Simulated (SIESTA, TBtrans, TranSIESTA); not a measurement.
# Transport through graphene, current along armchair, 3 cells wide; a Co atom over a ring, part 4 of 5

How does graphene, current along armchair, 3 cells wide; a Co atom over a ring carry current as the voltage rises? The current runs along the third cell vector; the first and last atoms are layers of the leads.

SIESTA 5.4.2, TranSIESTA 5.4.2 and TBtrans 5.4.2; PBE, numerical atomic orbitals (SZ), PseudoDojo norm-conserving files converted to PSML; Green functions with half-infinite leads (the session's first sound run).

So far. Step 12 (Transmission and current under bias, case first run …): The current is 7.85 μA for both spins, so I/V is 0.101 G0. TBtrans prints each spin apart.

### 13. The I-V curve, case first run

This step: PBE, numerical atomic orbitals (SZ), PseudoDojo norm-conserving files converted to PSML; open system by non-equilibrium Green functions (SIESTA post-processed).

The currents of all voltages are gathered, beside the estimate that a fixed zero-bias T(E) would give.

Table of current through one cell, both spins by bias:

```
bias (V)  self-consistent (μA)  from the zero-bias transmission (μA)
   0.000                     0                                     0
   0.200                 0.431                                 0.453
   0.400                  1.49                                  1.28
   0.600                  3.16                                  2.66
   0.800                  5.30                                  4.65
   1.000                  7.85                                  7.27
```

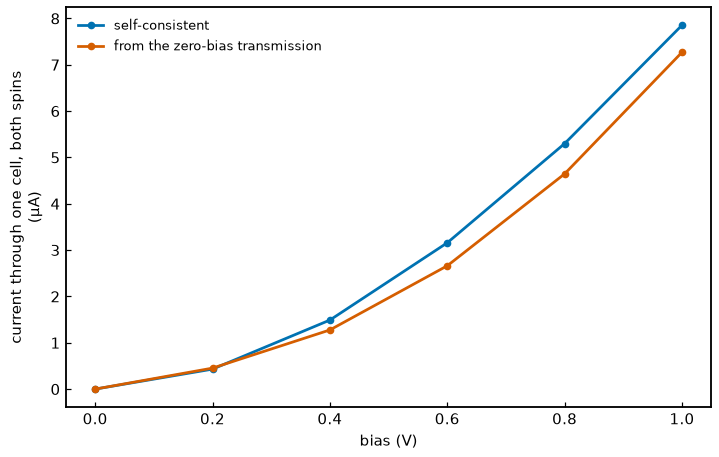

Current through one cell, both spins against bias.

### 14. The open system under bias, case bias reversed, bias -0.2 V

This step: PBE, numerical atomic orbitals (SZ), PseudoDojo norm-conserving files converted to PSML; open system by non-equilibrium Green functions (TranSIESTA 5.4.2).

The bias is reversed, starting again from a zero-bias density: -0.2 V.

File DEV.fdf:

```
SystemLabel DEV
NumberOfAtoms 97
NumberOfSpecies 2
%block ChemicalSpeciesLabel
  1 6 C
  2 27 Co
%endblock ChemicalSpeciesLabel
LatticeConstant 1.0 Ang
%block LatticeVectors
  7.380000 0.000000 0.000000
  0.000000 12.000000 0.000000
  0.000000 0.000000 34.086760
%endblock LatticeVectors
AtomicCoordinatesFormat Ang
%block AtomicCoordinatesAndAtomicSpecies
  0.000000 6.000000 0.355141 1
  2.460000 6.000000 0.355141 1
  4.920000 6.000000 0.355141 1
  0.000000 6.000000 1.775281 1
  2.460000 6.000000 1.775281 1
  4.920000 6.000000 1.775281 1
  1.230000 6.000000 2.485564 1
  3.690000 6.000000 2.485564 1
  6.150000 6.000000 2.485564 1
  1.230000 6.000000 3.905704 1
  3.690000 6.000000 3.905704 1
  6.150000 6.000000 3.905704 1
  0.000000 6.000000 4.615986 1
  2.460000 6.000000 4.615986 1
  4.920000 6.000000 4.615986 1
  0.000000 6.000000 6.036126 1
  2.460000 6.000000 6.036126 1
  4.920000 6.000000 6.036126 1
  1.230000 6.000000 6.746409 1
  3.690000 6.000000 6.746409 1
  6.150000 6.000000 6.746409 1
  1.230000 6.000000 8.166549 1
  3.690000 6.000000 8.166549 1
  6.150000 6.000000 8.166549 1
  0.000000 6.000000 8.876831 1
  2.460000 6.000000 8.876831 1
  4.920000 6.000000 8.876831 1
  0.000000 6.000000 10.296971 1
  2.460000 6.000000 10.296971 1
  4.920000 6.000000 10.296971 1
[... 61 atom lines left out ...]
  1.230000 6.000000 32.311479 1
  3.690000 6.000000 32.311479 1
  6.150000 6.000000 32.311479 1
  1.230000 6.000000 33.731618 1
  3.690000 6.000000 33.731618 1
  6.150000 6.000000 33.731618 1
%endblock AtomicCoordinatesAndAtomicSpecies
%block DM.InitSpin
  45 0.50
  46 2.00
  56 0.50
  58 0.50
  60 0.50
%endblock DM.InitSpin
XC.Functional GGA
XC.Authors PBE
PAO.BasisSize SZ
PAO.EnergyShift 0.01 Ry
PAO.SplitNorm 0.15
Mesh.Cutoff 300 Ry
ElectronicTemperature 300 K
Spin polarized
MaxSCFIterations 120
SCF.MustConverge true
SCF.DM.Tolerance 0.002
SCF.H.Tolerance 0.03 eV
TS.SCF.DM.Tolerance 0.0001
TS.SCF.H.Tolerance 3.675e-04 Ry
SCF.Mixer.Method Pulay
SCF.Mixer.Weight 0.05
SCF.Mixer.History 4
WriteMullikenPop 1
%block kgrid.MonkhorstPack
  10 0 0 0.0
  0 1 0 0.0
  0 0 2 0.0
%endblock kgrid.MonkhorstPack
%block TS.Elecs
  Left
  Right
%endblock TS.Elecs
%block TS.Elec.Left
  HS ELEC.TSHS
  DM-init bulk
  chemical-potential Left
  semi-inf-direction -A3
  electrode-position 1
  bulk true
  Eta 0.0001 eV
  Out-of-core true
  tbt.Out-of-core false
%endblock TS.Elec.Left
%block TS.Elec.Right
  HS ELEC.TSHS
  DM-init bulk
  chemical-potential Right
  semi-inf-direction +A3
  electrode-position end -1
  bulk true
  Eta 0.0001 eV
  Out-of-core true
  tbt.Out-of-core false
%endblock TS.Elec.Right
%block TS.ChemPots
  Left
  Right
%endblock TS.ChemPots
%block TS.ChemPot.Left
  mu V/2
  contour.eq
    begin
      C-Left
      T-Left
    end
%endblock TS.ChemPot.Left
%block TS.Contour.C-Left
  part circle
  from -120.0 eV + V/2 to -10 kT + V/2
  points 40
  method g-legendre
%endblock TS.Contour.C-Left
%block TS.Contour.T-Left
  part tail
  from prev to inf
  points 10
  method g-fermi
%endblock TS.Contour.T-Left
%block TS.ChemPot.Right
  mu -V/2
  contour.eq
    begin
      C-Right
      T-Right
    end
%endblock TS.ChemPot.Right
%block TS.Contour.C-Right
  part circle
  from -120.0 eV - V/2 to -10 kT - V/2
  points 40
  method g-legendre
%endblock TS.Contour.C-Right
%block TS.Contour.T-Right
  part tail
  from prev to inf
  points 10
  method g-fermi
%endblock TS.Contour.T-Right
TS.Elecs.Neglect.Principal true
TS.Contours.Eq.Pole 2.5 eV
%block TS.Contours.nEq
  neq
%endblock TS.Contours.nEq
%block TS.Contour.nEq.neq
  part line
  from -|V|/2 - 5 kT to |V|/2 + 5 kT
  delta 0.02 eV
  method mid-rule
%endblock TS.Contour.nEq.neq
SaveElectrostaticPotential true
DM.UseSaveDM true
SolutionMethod transiesta
TS.Voltage -0.2 eV
TS.SCF.dQ.Converge false
TS.Contours.nEq.Eta 0.005 eV
```

Launch:

```sh
OMP_NUM_THREADS=1 mpirun -n 4 siesta DEV.fdf > reverse.scf-0.2.out
```

Output:

```text
[set-up: chosen lines alone; mixer, timer, moment and ruler lines and repeats of a warning are left out throughout]
                           *  WELCOME TO SIESTA  *
reinit: Reading from file DEV.fdf
reinit: System Label: DEV
Semicore shell(s) with  8 electrons included in the valence for Co
# WARNING: This information might be incomplete!
siesta: System type = slab
initatomlists: Number of atoms, orbitals, and projectors:     97   394   786
redata: Spin configuration                          = collinear
redata: Mesh Cutoff                                 =   300.0000 Ry
[...]
siesta:     Bulk bias =       0.000000
siesta:   Exch.-corr. =   -6201.939276
siesta:  Ion-electron =  -98742.772487
siesta:       Ion-ion =   30125.656850
siesta:       Ekinion =       0.000000
siesta: D3 dispersion =       0.000000
siesta:         Total =  -19727.186739
ts:         E-dN  =       0.422901
ts:     Band Stru =   -3970.357088
ts:       Kinetic =    7040.107128
ts:      Ion-elec =  -98529.383858
ts:         Total =  -24410.909255
siesta:         Fermi =      -6.439061
[...]
WARNING: BASIS_ENTHALPY and BASIS_HARRIS_ENTHALPY files are deprecated. They will be removed in future releases.
[...]
dhscf: Vacuum level (max, mean) =    0.419201   -0.176449 eV
[...]
Job completed
Job completed
```

Elapsed: 85 s, on 4 MPI ranks of Intel Xeon Platinum 8488C (Sapphire Rapids), shared host; peak memory 1.4 GiB.

Electrostatic, mean over the points within 1.5 Å of the atoms' projections. Table of potential energy less that at 0 V, bias -0.2 V by z:

```
z (Å)  potential energy less that at 0 V, bias -0.2 V (eV)
  0.0                                               -0.100
  2.5                                              -0.0970
  5.0                                              -0.0941
  7.5                                              -0.0941
 10.0                                              -0.0853
 12.5                                              -0.0638
 15.0                                              -0.0120
 17.5                                               0.0706
 20.0                                               0.0921
 22.5                                               0.0954
 25.0                                               0.0974
 27.5                                               0.0968
 30.0                                               0.0970
 32.5                                               0.0988
```

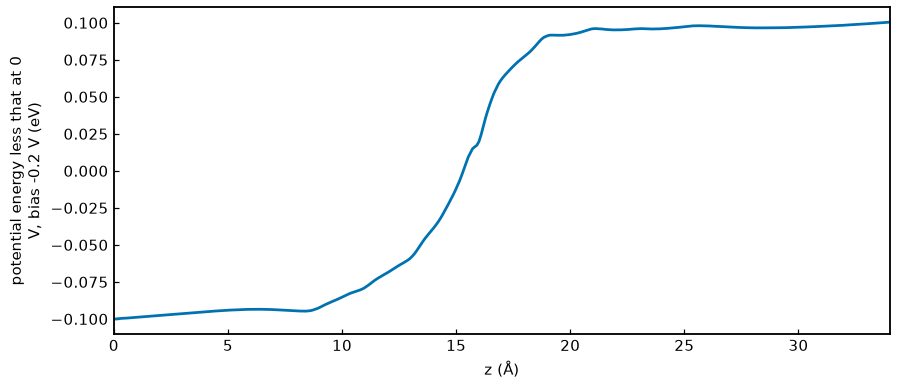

Potential energy less that at 0 V, bias -0.2 V, plotted against z.

The open region is not held to a fixed charge; it ends 0.025 electron under neutrality, which is small.

### 15. Transmission and current under bias, case bias reversed, bias -0.2 V

This step: PBE, numerical atomic orbitals (SZ), PseudoDojo norm-conserving files converted to PSML; open system by non-equilibrium Green functions (TBtrans 5.4.2).

File TBT.fdf:

```
TS.Voltage -0.2 eV
%block TBT.k
  42 0 0 0.0
  0 1 0 0.0
  0 0 1 0.0
%endblock TBT.k
%block TBT.Contour.line
  from -1.515 eV to 1.515 eV
  delta 0.03 eV
  method mid-rule
%endblock TBT.Contour.line
TBT.T.Bulk true
TBT.DOS.Gf true
TBT.T.Eig 0
TBT.Elecs.Eta 0.0001 eV
%include DEV.fdf
```

Launch:

```sh
OMP_NUM_THREADS=1 mpirun -n 4 tbtrans TBT.fdf > reverse.tbt-0.2.out
```

Output:

```text
[set-up: chosen lines alone; mixer, timer, moment and ruler lines and repeats of a warning are left out throughout]
                           *  WELCOME TO TBtrans  *
reinit: Reading from file TBT.fdf
reinit: System Label: DEV
tbt: Number of transport k-points = 22
tbt: Electronic temperature (reference)             =  300.0000 K
tbt: Voltage                                        =   -0.2000 Volts
tbt:           >> Electrodes <<
tbt: >> Left
tbt:   Chemical shift                               =   -0.100000 eV
tbt:   Electronic temperature                       =  300.000000 K
[...]
Left principal cell is perfect!
 Right principal cell is perfect!
Region (49): [A]-device
  [ 25 -- 73 ]
  [ 1 -- 24 ]
  [ 25 -- 39 ]
  [ 74 -- 97 ]
  [ 59 -- 73 ]
Region (4): [TRI] device region
tbt: [memory] sum of electrode and sparse: 2.402 MB
tbt: Estimated file size of DEV.TBT_UP.nc: 3.374 MB
[...]
Currents (ensure entire Fermi function window):
Left -> Right, V [V] / I [A]: -.200000     V / -.367521E-06 A
Left -> Right, V [V] / P [W]: -.200000     V / -.367821E-07 W
[...]
tbt: Estimated file size of DEV.TBT_DN.nc: 3.374 MB
[...]
Currents (ensure entire Fermi function window):
Left -> Right, V [V] / I [A]: -.200000     V / -.637083E-07 A
Left -> Right, V [V] / P [W]: -.200000     V / -.620267E-08 W
```

The job ended after 54 s (4 MPI ranks; peak memory 0.24 GiB).

Each spin; bias -0.2 V. The transmission by energy, zero at the mean Fermi level:

```
energy (eV)      up     down
     -1.410   0.811    0.183
     -1.200   0.602    0.116
     -0.990   0.449   0.0484
     -0.810   0.349   0.0353
     -0.600   0.252   0.0337
     -0.390   0.162   0.0272
     -0.210  0.0562   0.0109
      0.000  0.0472  0.00788
      0.210  0.0602   0.0112
      0.390   0.223   0.0315
      0.600   0.401    0.175
      0.810   0.557    0.492
      0.990   0.739    0.704
      1.200   0.933    0.913
      1.410    1.16     1.15
```

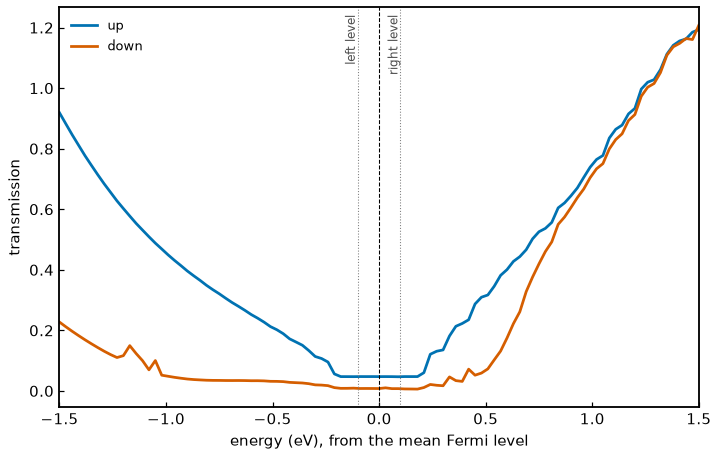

Transmission against energy.

The current is -0.431 μA for both spins, so I/V is 0.0278 G0. TBtrans prints each spin apart. By hand: Landauer's sum over the window from -0.1 to 0.1 eV: T (mean of the spins) at five even points is 0.0279, 0.0277, 0.0276, 0.0279, 0.0271, Simpson's rule gives a mean of 0.0277, and I ≈ 77.48 µS × 0.0277 × -0.2 V = -0.429 μA, with sharp Fermi edges.

### 16. Transmission and current under bias, case bias reversed, bias -0.4 V

The self-consistent run for this step, of the same form as before, is left out; it ended after 16 cycles with 0.018 electron out of balance.

TBT.fdf, as its differences from that of step 15:

```diff
@@ -1,2 +1,2 @@
-TS.Voltage -0.2 eV
+TS.Voltage -0.4 eV
 %block TBT.k
```

Launch:

```sh
OMP_NUM_THREADS=1 mpirun -n 4 tbtrans TBT.fdf > reverse.tbt-0.4.out
```

Output:

```text
[set-up: chosen lines alone; mixer, timer, moment and ruler lines and repeats of a warning are left out throughout]
                           *  WELCOME TO TBtrans  *
reinit: Reading from file TBT.fdf
reinit: System Label: DEV
tbt: Number of transport k-points = 22
tbt: Electronic temperature (reference)             =  300.0000 K
tbt: Voltage                                        =   -0.4000 Volts
tbt:           >> Electrodes <<
tbt: >> Left
tbt:   Chemical shift                               =   -0.200000 eV
tbt:   Electronic temperature                       =  300.000000 K
[...]
Left principal cell is perfect!
 Right principal cell is perfect!
Region (49): [A]-device
  [ 25 -- 73 ]
  [ 1 -- 24 ]
  [ 25 -- 39 ]
  [ 74 -- 97 ]
  [ 59 -- 73 ]
Region (4): [TRI] device region
tbt: [memory] sum of electrode and sparse: 2.402 MB
tbt: Estimated file size of DEV.TBT_UP.nc: 3.374 MB
[...]
Currents (ensure entire Fermi function window):
Left -> Right, V [V] / I [A]: -.400000     V / -.128414E-05 A
Left -> Right, V [V] / P [W]: -.400000     V / -.255066E-06 W
[...]
tbt: Estimated file size of DEV.TBT_DN.nc: 3.374 MB
[...]
Currents (ensure entire Fermi function window):
Left -> Right, V [V] / I [A]: -.400000     V / -.203021E-06 A
Left -> Right, V [V] / P [W]: -.400000     V / -.402454E-07 W
```

Wall time 55 s (4 MPI ranks); peak memory 0.24 GiB.

Each spin; bias -0.4 V. Table of transmission by energy, zero at the mean Fermi level:

```
energy (eV)      up     down
    -1.5000   0.996    0.268
    -1.2600   0.713    0.147
    -0.9900   0.473   0.0668
    -0.7500   0.322   0.0323
    -0.5100   0.185   0.0231
    -0.2400  0.0473  0.00801
     0.0000   0.138   0.0212
     0.2400  0.0474  0.00631
     0.5100   0.227   0.0305
     0.7500   0.442    0.261
     0.9900   0.634    0.594
     1.2600   0.909    0.892
     1.5000    1.14     1.14
```

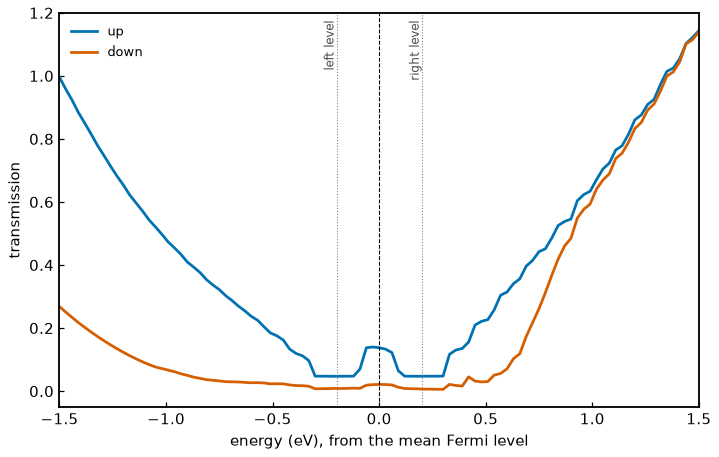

Transmission, plotted against energy.

The current is -1.49 μA for both spins, so I/V is 0.0480 G0. TBtrans prints each spin apart.

### 17. The open system under bias, case bias reversed, bias -0.6 V

This step: PBE, numerical atomic orbitals (SZ), PseudoDojo norm-conserving files converted to PSML; open system by non-equilibrium Green functions (TranSIESTA 5.4.2).

The bias moves on to -0.6 V from the last converged density.

DEV.fdf, as its differences from that of step 14:

```diff
@@ -167,3 +167,3 @@
 SolutionMethod transiesta
-TS.Voltage -0.2 eV
+TS.Voltage -0.6 eV
 TS.SCF.dQ.Converge false
```

Launch:

```sh
OMP_NUM_THREADS=1 mpirun -n 4 siesta DEV.fdf > reverse.scf-0.6.out
```

Output:

```text
[set-up: chosen lines alone; mixer, timer, moment and ruler lines and repeats of a warning are left out throughout]
                           *  WELCOME TO SIESTA  *
reinit: Reading from file DEV.fdf
reinit: System Label: DEV
Semicore shell(s) with  8 electrons included in the valence for Co
# WARNING: This information might be incomplete!
siesta: System type = slab
initatomlists: Number of atoms, orbitals, and projectors:     97   394   786
redata: Spin configuration                          = collinear
redata: Mesh Cutoff                                 =   300.0000 Ry
[...]
siesta:     Bulk bias =       0.000000
siesta:   Exch.-corr. =   -6202.086991
siesta:  Ion-electron =  -98761.251257
siesta:       Ion-ion =   30125.656850
siesta:       Ekinion =       0.000000
siesta: D3 dispersion =       0.000000
siesta:         Total =  -19726.935248
ts:         E-dN  =     -21.600746
ts:     Band Stru =   -3952.988037
ts:       Kinetic =    7041.164415
ts:      Ion-elec =  -98547.862628
ts:         Total =  -24410.657765
siesta:         Fermi =      -6.439061
[...]
WARNING: BASIS_ENTHALPY and BASIS_HARRIS_ENTHALPY files are deprecated. They will be removed in future releases.
[...]
dhscf: Vacuum level (max, mean) =    0.607200   -0.140230 eV
[...]
Job completed
Job completed
```

It took 1.9 min on 4 MPI ranks; peak memory 1.4 GiB.

Electrostatic, mean over the points within 1.5 Å of the atoms' projections. Potential energy less that at 0 V, bias -0.6 V against z:

```
z (Å)  potential energy less that at 0 V, bias -0.6 V (eV)
  0.0                                               -0.300
  2.5                                               -0.286
  5.0                                               -0.272
  7.5                                               -0.269
 10.0                                               -0.199
 12.5                                               -0.103
 15.0                                               0.0338
 17.5                                                0.235
 20.0                                                0.281
 22.5                                                0.278
 25.0                                                0.286
 27.5                                                0.286
 30.0                                                0.286
 32.5                                                0.294
```

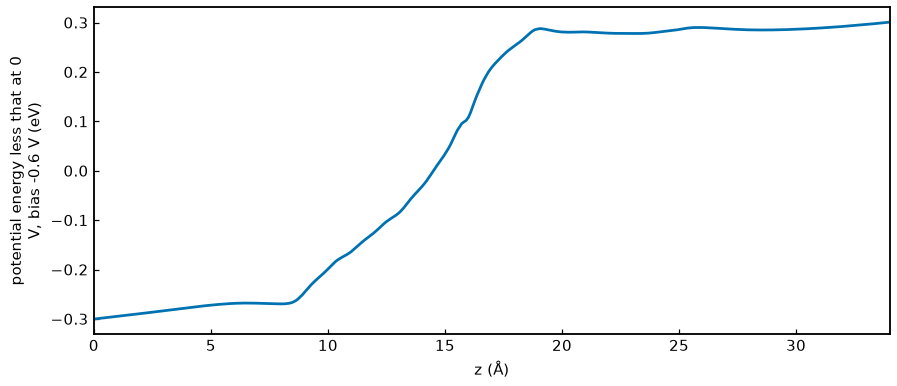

Potential energy less that at 0 V, bias -0.6 V against z.

The open region is not held to a fixed charge; it ends 0.016 electron under neutrality, which is small.

(Part 4 of 5 ends here.)

[Logs are printed without paths, hosts, clocks, repeated set-up lines and the standing remarks that a program may print on its own settings, such as how far it seeks lower states.]

[Hosts, paths, dates, database ids (printed as entryN), source tags and the programs' standing remarks are cut or masked in the printed files.]

[The hand estimate by Mott's formula is printed only where it lies within 25 % of the full integral.]
